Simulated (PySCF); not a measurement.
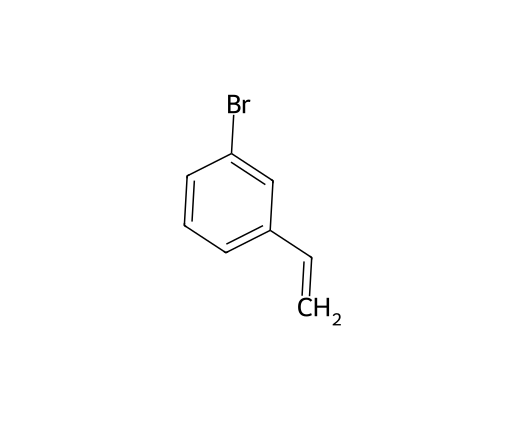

Simulated data, not a measurement (program: PySCF).

Write the SMILES.

Answer. C=Cc1cccc(Br)c1

What is the molecular formula?

Answer. C8H7Br.

An optimisation with PBE0-D3(BJ)/def2-SVP gave a structure of which point group?

Answer. Cs. Other conformers may differ.

Cost: the PBE0-D3(BJ)/def2-SVP geometry optimisation behind this (16 atoms in its input) took 2.3 min on one thread of Arm Neoverse V1, with a peak memory of 0.78 GiB. The host was shared with other jobs.
